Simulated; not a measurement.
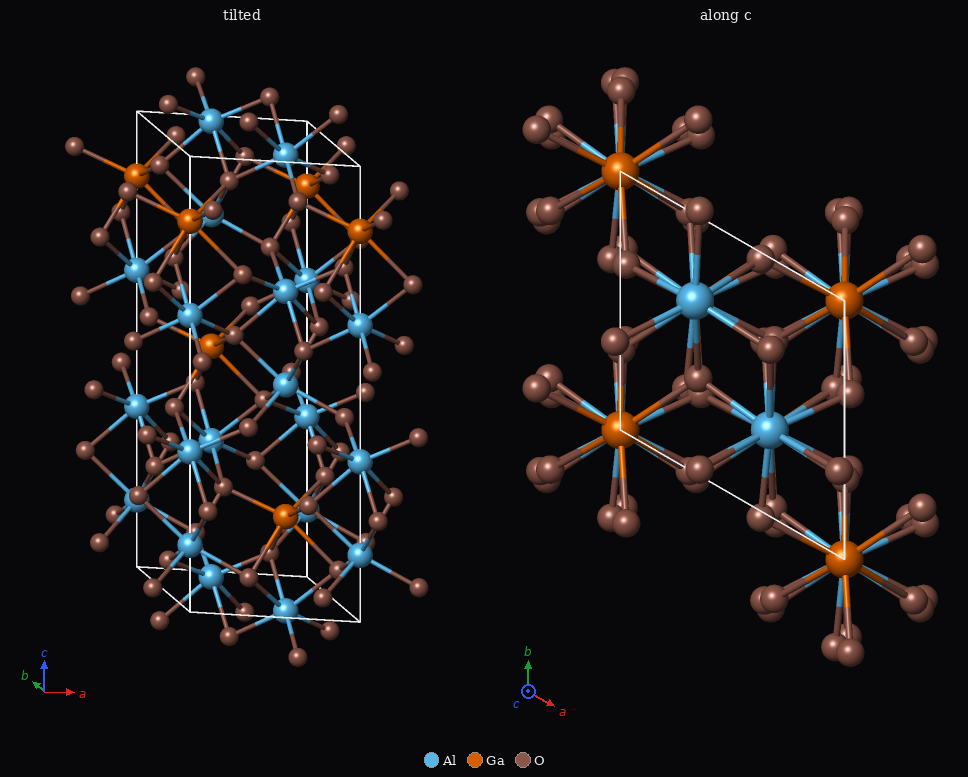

An orthographic ball-and-stick view of the structure, slightly off an axis and along the c axis. The conventional unit cell is outlined; an atom on or near a face, edge or corner is repeated at each equivalent position. A few atoms beyond the faces are included.

Al₃GaO₆, space group R3 (No. 146), a = 4.816 Å, b = 4.816 Å, c = 13.103 Å, α = 90.00°, β = 90.00°, γ = 120.00°. The model was built from a structure type filled with these elements by a generator (whether the compound takes this form wasn't checked). Earlier steps of the study may have refined or changed the cell and positions. It went into a calculation with the program.

This one geometry was computed with an electronic-structure code (DFT, plane waves, PAW) at five levels of theory: PBE, HSE06, PBE with spin-orbit coupling, r2SCAN and PBE0. It was relaxed beforehand with r2SCAN.

> Which level gives the highest pressure at this volume, and what does that say about its equilibrium volume?

Highest: PBE (8.1 GPa) and PBE with spin-orbit coupling (8.1 GPa), which points to the largest equilibrium volume. Lowest, with the smallest volume: HSE06 (-0.8 GPa) and PBE0 (-0.8 GPa). Levels within 0.5 GPa of each other can't be told apart.

> How does the band gap change with the level of theory?

PBE with spin-orbit coupling: a gap of 4.97 eV, indirect; PBE: a gap of 4.98 eV, indirect; r2SCAN: a gap of 5.77 eV, indirect; HSE06: a gap of 6.84 eV, indirect; PBE0: a gap of 7.58 eV, indirect.

> Collect the results in a table.

| level | cutoff (eV) | k-mesh of the run's cell | gap (eV) | pressure (GPa) |
| --- | --- | --- | --- | --- |
| PBE | 420 | 6×6×6 | 4.98 | 8.1 |
| HSE06 | 420 | 4×4×4 | 6.84 | -0.8 |
| PBE with spin-orbit coupling | 420 | 6×6×6 | 4.97 | 8.1 |
| r2SCAN | 500 | 6×6×6 | 5.77 | 0.0 |
| PBE0 | 420 | 4×4×4 | 7.58 | -0.8 |

Gaps are taken on the k-mesh, the band path or extra points of each run.

Run times: 5 timed runs behind this (inputs of 10 atoms) took 10 to 96 s of wall time each (median 32 s), on 2 threads of AMD EPYC 7R13 (Zen 3), plus one NVIDIA H100 GPU for 3 of the runs. Among them: PBE band structure, 10 s on 2 threads; r2SCAN single point, 14 s on 2 threads; HSE06 single point, 89 s on one NVIDIA H100 GPU, with 2 threads; PBE0 single point, 96 s on one NVIDIA H100 GPU, with 2 threads. Each time covers all that its run computed. The hosts were shared with other jobs. The program was a development build.
